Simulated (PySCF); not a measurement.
# C₂H₆O₂Ra (charge +4): single-point calculation

C₂H₆O₂Ra (Ra(OCH3)2), charge +4, computed with RKS PBE0, Ra CRENBL with ECP78, O def2-SVP, C def2-SVP, H def2-SVP; non-relativistic Hamiltonian with a scalar-relativistic core potential; density fitting (PySCF 2.14.0).

Some settings of this run were made unusual or wrong on purpose.

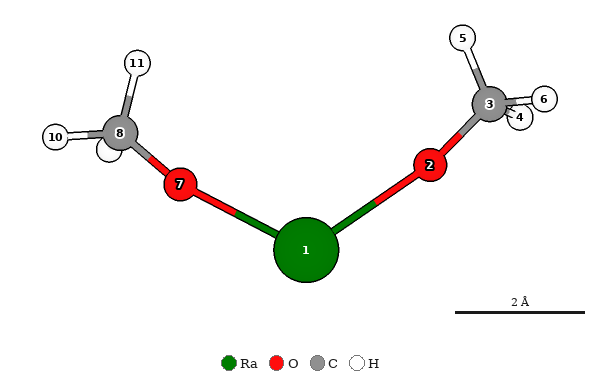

The structure (ball-and-stick view, seen at a tilt; atoms are numbered from 1 in the order of the input). Sticks mark near contacts.

## Input file
```python
mol = gto.M(atom='''
Ra    -0.19443     1.87759    -0.00000
O     -0.03404     0.57689     1.95985
C      0.05019    -0.41589     2.89814
H     -0.94481    -0.80202     3.22275
H      0.61610    -1.31119     2.55034
H      0.55713    -0.08834     3.83557
O     -0.03404     0.57689    -1.95985
C      0.05019    -0.41589    -2.89814
H     -0.94481    -0.80202    -3.22275
H      0.55713    -0.08834    -3.83557
H      0.61610    -1.31119    -2.55034''',
    basis={'Ra': 'CRENBL', 'O': 'def2-SVP', 'C': 'def2-SVP', 'H': 'def2-SVP'},
    ecp={'Ra': 'CRENBL'},
    charge=4, spin=0)
mf = dft.RKS(mol, xc='PBE0')
mf.grids.atom_grid = (50, 194)  # f atoms: at least (60, 302), unpruned
mf = mf.density_fit()  # Ra AutoAux, O def2-universal-JKFIT, C def2-universal-JKFIT, H def2-universal-JKFIT
mf.conv_tol = 1e-08; mf.max_cycle = 69
mf.kernel(dm0)
```

The script is an equivalent of the set-up of the self-consistent field. The run itself was carried out by a driver, which started from the orbitals of the step before it where there was one and computed the further properties.

Run on 2 threads of Arm Neoverse V2, 24 GiB of memory available, shared host.

Launched with:
```bash
OMP_NUM_THREADS=2 python <driver script>
```

## The program's output
```
init E= -244.045187397741
  HOMO = -1.18662625478121  LUMO = -1.18121571966374  gap/eV = 0.14723
cycle= 1 E= -249.522080574406  delta_E= -5.48  |g|= 2.89  |ddm|= 3.25
  HOMO = -0.622179481477104  LUMO = -0.6025920803463  gap/eV = 0.53300
cycle= 2 E= -239.353948669811  delta_E= 10.2  |g|= 5.46  |ddm|= 11.5
  HOMO = -1.04069051372852  LUMO = -0.992532740687881  gap/eV = 1.31044
cycle= 3 E= -251.369876847923  delta_E=  -12  |g|= 0.757  |ddm|= 11.1
  HOMO = -1.06783901697021  LUMO = -1.02846208097051  gap/eV = 1.07150
cycle= 4 E= -251.500189826223  delta_E= -0.13  |g|= 0.596  |ddm|= 1.11
  HOMO = -1.04276482082921  LUMO = -0.984095990874921  gap/eV = 1.59646
cycle= 5 E= -251.570370094807  delta_E= -0.0702  |g|= 0.268  |ddm|= 0.374
  HOMO = -1.05530093098361  LUMO = -0.994318452551627  gap/eV = 1.65942
cycle= 6 E= -251.584309080059  delta_E= -0.0139  |g|= 0.131  |ddm|= 0.113
  HOMO = -1.05888203513183  LUMO = -0.995522541148922  gap/eV = 1.72410
cycle= 7 E= -251.588472349383  delta_E= -0.00416  |g|= 0.0087  |ddm|= 0.0879
  HOMO = -1.05936548956258  LUMO = -0.995352581834092  gap/eV = 1.74188
cycle= 8 E= -251.588528141119  delta_E= -5.58e-05  |g|= 0.00362  |ddm|= 0.0234
  HOMO = -1.05923230878596  LUMO = -0.995168626166591  gap/eV = 1.74326
cycle= 9 E= -251.588554468866  delta_E= -2.63e-05  |g|= 0.00282  |ddm|= 0.0151
  HOMO = -1.05935370013133  LUMO = -0.995094713979989  gap/eV = 1.74858
cycle= 10 E= -251.58861380176  delta_E= -5.93e-05  |g|= 0.00255  |ddm|= 0.0389
  HOMO = -1.0596118975566  LUMO = -0.994817287976129  gap/eV = 1.76315
cycle= 11 E= -251.588727454644  delta_E= -0.000114  |g|= 0.00243  |ddm|= 0.0967
  HOMO = -1.05995145034895  LUMO = -0.994547105753017  gap/eV = 1.77974
cycle= 12 E= -251.588791715043  delta_E= -6.43e-05  |g|= 0.00253  |ddm|= 0.115
  HOMO = -1.05973145508794  LUMO = -0.994845504985268  gap/eV = 1.76564
cycle= 13 E= -251.588795109314  delta_E= -3.39e-06  |g|= 0.000561  |ddm|= 0.00851
  HOMO = -1.05974357040315  LUMO = -0.994862131658287  gap/eV = 1.76551
cycle= 14 E= -251.588796180057  delta_E= -1.07e-06  |g|= 0.000272  |ddm|= 0.0093
  HOMO = -1.05979733947645  LUMO = -0.99481386265556  gap/eV = 1.76829
cycle= 15 E= -251.588796609543  delta_E= -4.29e-07  |g|= 0.000125  |ddm|= 0.013
  HOMO = -1.059772460486  LUMO = -0.99483814217649  gap/eV = 1.76695
cycle= 16 E= -251.588796626443  delta_E= -1.69e-08  |g|= 7.64e-06  |ddm|= 0.00181
  HOMO = -1.05977289143862  LUMO = -0.994839475100807  gap/eV = 1.76693
cycle= 17 E= -251.588796626475  delta_E= -3.17e-11  |g|= 6.51e-06  |ddm|= 4.06e-05
  HOMO = -1.05977240352179  LUMO = -0.994837485701143  gap/eV = 1.76697
```

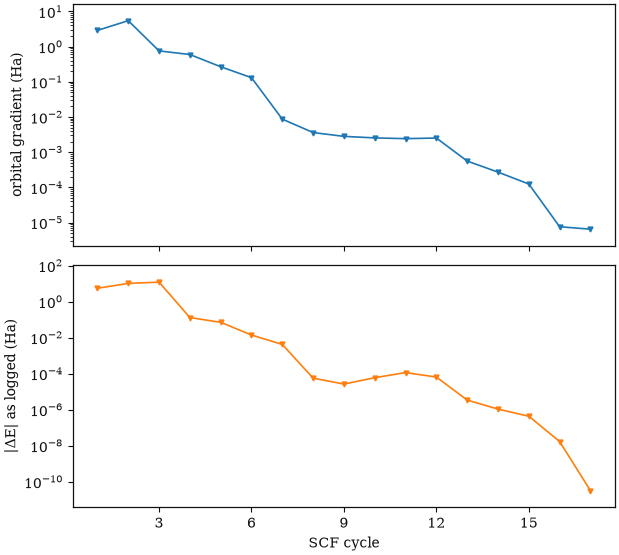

Convergence of the self-consistent field: orbital gradient and size of the energy change against the SCF cycle. The residual falls almost steadily, with no more than small rises.

```
Extra cycle  E= -251.588796626413  delta_E= 6.2e-11  |g|= 1.81e-05  |ddm|= 1.59e-05
converged SCF energy = -251.588796626413
```

## What the run reported

| quantity | value |
| --- | --- |
| outcome | converged |
| total energy | −251.588797 hartree |
| HOMO | −28.84 eV |
| LUMO | −27.07 eV |
| largest force (length of the vector) | 9.648 eV/Å |
| wall time | 5.6 s (CPU time 11 s) |
| peak memory | 2.9 GiB |

## What went wrong

Some settings of this run were drawn to be unusual or wrong. It converged; results that depend on the unusual settings are not reference values.
